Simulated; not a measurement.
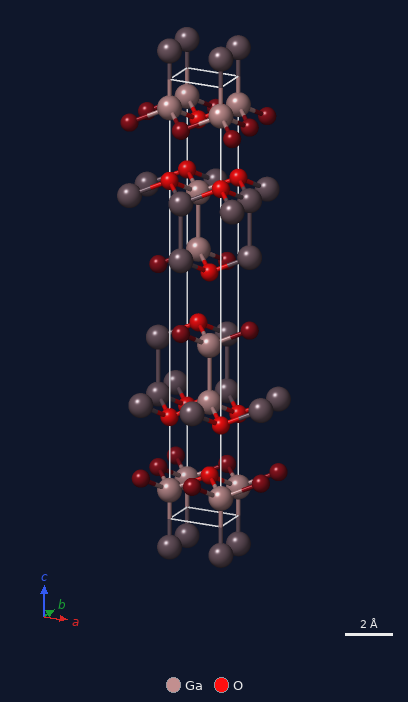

*The input geometry (ball-and-stick view of the cell 3 times as large as that of the calculation, set on its symmetry axes, seen slightly off an axis; neighbours outside the cell are drawn fainter).*

GaO: geometry relaxation (part 1 of 2)

GaO (4 atoms in the cell), computed with DFT PBEsol, scalar-relativistic, plane waves, PAW, no spin polarisation.

## Output
```
basis.fft_grid_basis auto: the FFT boxes are laid along the combinations [[1, 0, -1], [0, 1, -1], [0, 0, 1]] of the cell's own vectors, 3.075, 3.075 and 6.625 Å long. The dense box has 24×24×45 points. Along the cell's own vectors, as sized, it would have 45×45×45, 3.52 times as many. Of the 12 symmetry operations that the crystal satisfies within crystal.symmetry.tolerance (time reversal apart; of a slab, those that keep its plane) the dense box along the cell's own vectors carries 12, and the one as laid loses 8 of those. basis.fft_grid_basis: typed keeps the cell's own vectors: state it where this run's energies or levels are differenced outside the engine with another run's, or held beside a run that keeps those vectors.
Engine: dft, x86_64-unknown-linux-gnu
Pseudopotentials: kind: paw
Pseudopotential: Ga, paw, valence charge 13, recommended cutoff 420 eV (normal), Ga.paw
Pseudopotential: O, paw, valence charge 6, recommended cutoff 420 eV (normal), O.paw
Functional definition: PBEsol
  exchange = pbesol_x
  correlation = pbesol_c
Crystal: 4 atoms, lattice volume = 52.285 Å³
Basis set: ecut = 420 eV, 999 PW (Γ), FFT grids on a1−a3, a2−a3, a3, exchange–correlation on 48×48×90 points (8 copies of the dense FFT grid, shifted against one another)
Bands: 23, of which v1, the nominal top of the filled ones, is band 19 counted from 1 (18 counted from 0)
Symmetry: 12 space group operations
Space group: R-3m (ITA 166), of the structure as read, at distance tolerance 3.7e-5 Å
k-points: 189 of 1728
Non-local potential: Ga, projectors of the file, l = 0: 2, l = 1: 2, l = 2: 3, l = 3: 1
Non-local potential: O, projectors of the file, l = 0: 2, l = 1: 2, l = 2: 1
PAW form: soft (Blöchl's): semilocal exchange-correlation on the pseudo side does not see the compensation charge
PAW frozen core: Ga, regenerated for the run's functional, and the local potential with it (the file was generated under x = pbe(κ = 0.804, μ = 0.2195149727645171), c = pbe(β = 0.06672455060314922))
PAW frozen core: O, regenerated for the run's functional, and the local potential with it (the file was generated under x = pbe(κ = 0.804, μ = 0.2195149727645171), c = pbe(β = 0.06672455060314922))
PAW one-centre angular grid: Ga, 590 points (default); XC on 64 Gauss nodes
PAW one-centre angular grid: O, 110 points (default); XC on 64 Gauss nodes
Initial density: superposition of atomic densities (neutral atoms: chi_scale 0, normalization atom), corrected by the library's trained network
Initial wavefunctions: pseudopotential atomic-orbital guess
Functional: x = pbesol(κ = 0.804, μ = 0.12345679012345678), c = pbesol(β = 0.046)
SCF iter   1: F=—  HF=-8608.979231 eV  |F-HF|=—  |Δ(HF+E_count)|=         —  Δρ=2.06e-2  dr2=2.48e-1  ethr=1.77e-3  ⟨swp⟩=5.9  Hψ=18059  notcnv=0
preconditioner: auto → none  [insulator: Δε(μ)=0.766 eV  Ē_g=16.445 eV  σ=0.020 eV  W_gap=1.00  n_scr=16 (ndim 8)  ℏωp=31.7 eV  f_vac=0.047  D(μ)=0.00/eV (n_scr^D=0)  ε∞_Penn≈4.7]
SCF iter   2: F=—  HF=-8608.977578 eV  |F-HF|=—  |Δ(HF+E_count)|=   1.65e-3  Δρ=1.93e-2  dr2=2.29e-1  ethr=6.54e-4  ⟨swp⟩=2.8  Hψ=10764  notcnv=0
SCF iter   3: F=—  HF=-8608.922965 eV  |F-HF|=—  |Δ(HF+E_count)|=   5.46e-2  Δρ=1.62e-3  dr2=5.99e-4  ethr=6.02e-4  ⟨swp⟩=2.1  Hψ=6360  notcnv=0
SCF iter   4: F=—  HF=-8608.922921 eV  |F-HF|=—  |Δ(HF+E_count)|=   4.49e-5  Δρ=5.36e-4  dr2=7.06e-5  ethr=1.58e-6  ⟨swp⟩=2.1  Hψ=9458  notcnv=0
SCF iter   5: F=—  HF=-8608.922916 eV  |F-HF|=—  |Δ(HF+E_count)|=   4.72e-6  Δρ=9.74e-5  dr2=3.53e-6  ethr=1.86e-7  ⟨swp⟩=2.0  Hψ=7534  notcnv=0
SCF iter   6: F=—  HF=-8608.922917 eV  |F-HF|=—  |Δ(HF+E_count)|=   1.09e-6  Δρ=3.23e-5  dr2=2.26e-7  ethr=9.28e-9  ⟨swp⟩=2.0  Hψ=7427  notcnv=0
SCF iter   7: F=-8608.922917 eV  HF=-8608.922917 eV  |F-HF|=1.08e-8  |Δ(HF+E_count)|=   2.93e-7  Δρ=5.99e-6  dr2=2.42e-8  ethr=2.63e-10  ⟨swp⟩=5.3  Hψ=18450  notcnv=0
SCF 1 converged in 7 iterations: F = -8608.922917 eV  dr2 = 2.42e-8
  greatest PAW one-centre occupation: 0.996 electrons in one spin orbital (limit 2), on the Ga atom at site 1 (counted from 0), in its partial waves of l = 2
relax step   1: F+E_penalty+E_count = -8608.92291716 eV  Δ(F+E_penalty+E_count) = +0.000e0 eV  max|allowed force component| = 1.207e-2 eV/Å  Δτ_max = 0.0000 Å  P = -0.019 GPa  Ω = 52.285 Å³  (7 SCF iters, dr2 threshold 1.00e-7 eV, accepted)
Crystal: 4 atoms, lattice volume = 52.384 Å³
Initial density: handed on by an earlier stage of this run
Initial wavefunctions: those handed on with the density
iter 1 solved again at ethr=5.04e-7 eV; its pass at ethr=3.10e-3 eV (dr2=1.91e-4 eV) is discarded
SCF iter   1: F=—  HF=-8608.922670 eV  |F-HF|=—  |Δ(HF+E_count)|=         —  Δρ=1.04e-3  dr2=1.84e-4  ethr=5.04e-7  ⟨swp⟩=2.5  Hψ=21012  notcnv=0
preconditioner: auto → none  [insulator: Δε(μ)=0.973 eV  Ē_g=16.484 eV  σ=0.020 eV  W_gap=1.00  n_scr=16 (ndim 8)  ℏωp=31.6 eV  f_vac=0.049  D(μ)=0.00/eV (n_scr^D=0)  ε∞_Penn≈4.7]
SCF iter   2: F=—  HF=-8608.922633 eV  |F-HF|=—  |Δ(HF+E_count)|=   3.69e-5  Δρ=4.82e-4  dr2=5.97e-5  ethr=4.84e-7  ⟨swp⟩=3.0  Hψ=7921  notcnv=0
SCF iter   3: F=—  HF=-8608.922631 eV  |F-HF|=—  |Δ(HF+E_count)|=   1.61e-6  Δρ=2.81e-4  dr2=3.08e-5  ethr=1.57e-7  ⟨swp⟩=2.2  Hψ=7921  notcnv=0
SCF iter   4: F=—  HF=-8608.922624 eV  |F-HF|=—  |Δ(HF+E_count)|=   7.50e-6  Δρ=6.74e-5  dr2=7.35e-7  ethr=8.12e-8  ⟨swp⟩=2.0  Hψ=5520  notcnv=0
SCF iter   5: F=—  HF=-8608.922624 eV  |F-HF|=—  |Δ(HF+E_count)|=   5.34e-7  Δρ=1.50e-5  dr2=5.65e-8  ethr=1.93e-9  ⟨swp⟩=2.7  Hψ=7926  notcnv=0
SCF iter   6: F=-8608.922624 eV  HF=-8608.922624 eV  |F-HF|=1.28e-9  |Δ(HF+E_count)|=   4.44e-9  Δρ=3.41e-6  dr2=2.30e-9  ethr=9.86e-11  ⟨swp⟩=4.1  Hψ=15785  notcnv=0
SCF 2 converged in 6 iterations: F = -8608.922624 eV  dr2 = 2.30e-9
relax step   2: F+E_penalty+E_count = -8608.92262422 eV  Δ(F+E_penalty+E_count) = +2.929e-4 eV  max|allowed force component| = 5.827e-3 eV/Å  Δτ_max = 0.0055 Å  P = -0.021 GPa  Ω = 52.384 Å³  energy of the carried Pulay correction = -3.481e-4 eV  (6 SCF iters, dr2 threshold 3.75e-8 eV, accepted)
Crystal: 4 atoms, lattice volume = 52.361 Å³
iter 1 solved again at ethr=1.64e-8 eV; its pass at ethr=3.10e-3 eV (dr2=6.23e-6 eV) is discarded
SCF iter   1: F=—  HF=-8608.922710 eV  |F-HF|=—  |Δ(HF+E_count)|=         —  Δρ=1.57e-4  dr2=5.90e-6  ethr=1.64e-8  ⟨swp⟩=2.8  Hψ=21200  notcnv=0
preconditioner: auto → none  [insulator: Δε(μ)=0.969 eV  Ē_g=16.488 eV  σ=0.020 eV  W_gap=1.00  n_scr=16 (ndim 8)  ℏωp=31.6 eV  f_vac=0.048  D(μ)=0.00/eV (n_scr^D=0)  ε∞_Penn≈4.7]
SCF iter   2: F=—  HF=-8608.922711 eV  |F-HF|=—  |Δ(HF+E_count)|=   6.27e-7  Δρ=9.07e-5  dr2=3.54e-6  ethr=1.55e-8  ⟨swp⟩=2.4  Hψ=6712  notcnv=0
SCF iter   3: F=—  HF=-8608.922710 eV  |F-HF|=—  |Δ(HF+E_count)|=   5.34e-7  Δρ=4.68e-5  dr2=3.73e-7  ethr=9.32e-9  ⟨swp⟩=2.0  Hψ=5629  notcnv=0
SCF iter   4: F=—  HF=-8608.922710 eV  |F-HF|=—  |Δ(HF+E_count)|=   8.00e-9  Δρ=1.38e-5  dr2=2.39e-8  ethr=9.82e-10  ⟨swp⟩=2.0  Hψ=5311  notcnv=0
SCF iter   5: F=-8608.922710 eV  HF=-8608.922710 eV  |F-HF|=8.88e-10  |Δ(HF+E_count)|=   1.14e-8  Δρ=2.77e-6  dr2=1.26e-9  ethr=5.59e-12  ⟨swp⟩=3.0  Hψ=17992  notcnv=0
SCF 3 converged in 5 iterations: F = -8608.922710 eV  dr2 = 1.26e-9
relax step   3: F+E_penalty+E_count = -8608.92271014 eV  Δ(F+E_penalty+E_count) = -8.592e-5 eV  max|allowed force component| = 1.241e-3 eV/Å  Δτ_max = 0.0010 Å  P = -0.008 GPa  Ω = 52.361 Å³  energy of the carried Pulay correction = -2.697e-4 eV  (5 SCF iters, dr2 threshold 2.12e-9 eV, accepted)
Initial wavefunctions: pseudopotential atomic-orbital guess (no wavefunctions were taken with the density)
iter 1 solved again at ethr=7.69e-8 eV; its pass at ethr=3.10e-3 eV (dr2=2.92e-5 eV) is discarded
SCF iter   1: F=—  HF=-8608.922941 eV  |F-HF|=—  |Δ(HF+E_count)|=         —  Δρ=9.69e-5  dr2=1.10e-7  ethr=7.69e-8  ⟨swp⟩=3.1  Hψ=30907  notcnv=0
preconditioner: auto → none  [insulator: Δε(μ)=0.970 eV  Ē_g=16.487 eV  σ=0.020 eV  W_gap=1.00  n_scr=16 (ndim 8)  ℏωp=31.6 eV  f_vac=0.048  D(μ)=0.00/eV (n_scr^D=0)  ε∞_Penn≈4.7]
SCF iter   2: F=—  HF=-8608.922969 eV  |F-HF|=—  |Δ(HF+E_count)|=   2.83e-5  Δρ=4.85e-5  dr2=3.18e-8  ethr=2.89e-10  ⟨swp⟩=2.0  Hψ=6256  notcnv=0
SCF iter   3: F=—  HF=-8608.922979 eV  |F-HF|=—  |Δ(HF+E_count)|=   9.35e-6  Δρ=1.12e-5  dr2=5.06e-8  ethr=8.37e-11  ⟨swp⟩=2.6  Hψ=7905  notcnv=0
SCF iter   4: F=—  HF=-8608.922979 eV  |F-HF|=—  |Δ(HF+E_count)|=   1.57e-7  Δρ=1.08e-6  dr2=1.90e-10  ethr=8.37e-11  ⟨swp⟩=2.9  Hψ=7913  notcnv=0
SCF iter   5: F=-8608.922979 eV  HF=-8608.922979 eV  |F-HF|=9.46e-11  |Δ(HF+E_count)|=   3.18e-9  Δρ=2.18e-7  dr2=6.43e-12  ethr=1.00e-12  ⟨swp⟩=4.3  Hψ=15694  notcnv=0
SCF 4 converged in 5 iterations: F = -8608.922979 eV  dr2 = 6.43e-12
relax step   4: F+E_penalty+E_count = -8608.92297875 eV  Δ(F+E_penalty+E_count) = -2.686e-4 eV  max|allowed force component| = 1.251e-3 eV/Å  Δτ_max = 0.0000 Å  P = +0.000 GPa  Ω = 52.361 Å³  stress off target by 5.89e-2 GPa  SCF on the basis re-selected at this cell (its energy is not comparable with the rows above)  (5 SCF iters)
basis re-selected at this cell: Δ(F+E_penalty+E_count) = -2.686e-4 eV, ΔP = +0.009 GPa vs the last step (what re-selecting the basis moved, of the pressure what is left beyond the Pulay correction that the steps carried, after the strain that the cell walked since its last selection, with what the two solves' SCF thresholds leave and, on support functions, any second-order correction that the steps lacked; it is no measure of the basis error at this ecutwfc). This SCF's stress stands 5.89e-2 GPa from its target on what of the cell is left free (relax.cell.stress_tol is 5.00e-2 GPa) and its largest allowed force component is 1.25e-3 eV/Å (relax.f_tol is 5.00e-3 eV/Å): not within both, so this SCF does not close the relaxation
Crystal: 4 atoms, lattice volume = 52.390 Å³
iter 1 solved again at ethr=3.15e-8 eV; its pass at ethr=3.10e-3 eV (dr2=1.20e-5 eV) is discarded
SCF iter   1: F=—  HF=-8608.922885 eV  |F-HF|=—  |Δ(HF+E_count)|=         —  Δρ=2.83e-4  dr2=1.17e-5  ethr=3.15e-8  ⟨swp⟩=2.1  Hψ=21694  notcnv=0
preconditioner: auto → none  [insulator: Δε(μ)=0.975 eV  Ē_g=16.486 eV  σ=0.020 eV  W_gap=1.00  n_scr=16 (ndim 8)  ℏωp=31.6 eV  f_vac=0.049  D(μ)=0.00/eV (n_scr^D=0)  ε∞_Penn≈4.7]
SCF iter   2: F=—  HF=-8608.922885 eV  |F-HF|=—  |Δ(HF+E_count)|=   7.07e-7  Δρ=1.25e-4  dr2=2.81e-6  ethr=3.08e-8  ⟨swp⟩=3.0  Hψ=7868  notcnv=0
SCF iter   3: F=—  HF=-8608.922881 eV  |F-HF|=—  |Δ(HF+E_count)|=   3.87e-6  Δρ=6.83e-5  dr2=1.97e-6  ethr=7.39e-9  ⟨swp⟩=2.0  Hψ=7848  notcnv=0
SCF iter   4: F=—  HF=-8608.922881 eV  |F-HF|=—  |Δ(HF+E_count)|=   3.37e-7  Δρ=1.49e-5  dr2=5.05e-8  ethr=5.19e-9  ⟨swp⟩=2.0  Hψ=5516  notcnv=0
SCF iter   5: F=-8608.922881 eV  HF=-8608.922881 eV  |F-HF|=7.48e-10  |Δ(HF+E_count)|=   2.59e-8  Δρ=4.44e-6  dr2=4.66e-9  ethr=2.29e-11  ⟨swp⟩=4.7  Hψ=16211  notcnv=0
SCF 5 converged in 5 iterations: F = -8608.922881 eV  dr2 = 4.66e-9
relax step   5: F+E_penalty+E_count = -8608.92288103 eV  Δ(F+E_penalty+E_count) = +9.773e-5 eV  max|allowed force component| = 4.919e-4 eV/Å  Δτ_max = 0.0011 Å  P = -0.002 GPa  Ω = 52.390 Å³  energy of the carried Pulay correction = -1.129e-4 eV  (5 SCF iters, dr2 threshold 8.69e-9 eV, accepted)
iter 1 solved again at ethr=7.72e-8 eV; its pass at ethr=3.10e-3 eV (dr2=2.93e-5 eV) is discarded
SCF iter   1: F=—  HF=-8608.923000 eV  |F-HF|=—  |Δ(HF+E_count)|=         —  Δρ=6.31e-5  dr2=5.28e-8  ethr=7.72e-8  ⟨swp⟩=3.1  Hψ=30871  notcnv=0
preconditioner: auto → none  [insulator: Δε(μ)=0.974 eV  Ē_g=16.487 eV  σ=0.020 eV  W_gap=1.00  n_scr=16 (ndim 8)  ℏωp=31.6 eV  f_vac=0.049  D(μ)=0.00/eV (n_scr^D=0)  ε∞_Penn≈4.7]
SCF iter   2: F=—  HF=-8608.923015 eV  |F-HF|=—  |Δ(HF+E_count)|=   1.45e-5  Δρ=3.15e-5  dr2=1.50e-8  ethr=1.39e-10  ⟨swp⟩=2.0  Hψ=7409  notcnv=0
SCF iter   3: F=—  HF=-8608.923019 eV  |F-HF|=—  |Δ(HF+E_count)|=   4.29e-6  Δρ=8.49e-6  dr2=2.61e-8  ethr=3.94e-11  ⟨swp⟩=2.0  Hψ=7938  notcnv=0
SCF iter   4: F=—  HF=-8608.923019 eV  |F-HF|=—  |Δ(HF+E_count)|=   1.31e-7  Δρ=7.29e-7  dr2=1.14e-10  ethr=3.94e-11  ⟨swp⟩=2.1  Hψ=6472  notcnv=0
SCF iter   5: F=-8608.923019 eV  HF=-8608.923019 eV  |F-HF|=1.82e-11  |Δ(HF+E_count)|=   1.25e-9  Δρ=1.44e-7  dr2=4.64e-12  ethr=1.00e-12  ⟨swp⟩=4.4  Hψ=15834  notcnv=0
SCF 6 converged in 5 iterations: F = -8608.923019 eV  dr2 = 4.64e-12
relax step   6: F+E_penalty+E_count = -8608.92301893 eV  Δ(F+E_penalty+E_count) = -1.379e-4 eV  max|allowed force component| = 5.244e-4 eV/Å  Δτ_max = 0.0000 Å  P = -0.001 GPa  Ω = 52.390 Å³  stress off target by 3.83e-2 GPa  SCF on the basis re-selected at this cell (its energy is not comparable with the rows above)  (5 SCF iters)
```

Time and hardware: the PBEsol cell relaxation behind this (4 atoms in its input) took 17 s of wall time on 2 threads of Intel Xeon 6975P-C (Granite Rapids), with a peak memory of 0.54 GiB. The command was `dft run input.yaml --threads 2 --pin off --max-ram 7168MiB --backend cpu --events-out ev --progress --plain --runs-dir out`. The host was shared, so the time is rough. The program was a development build.
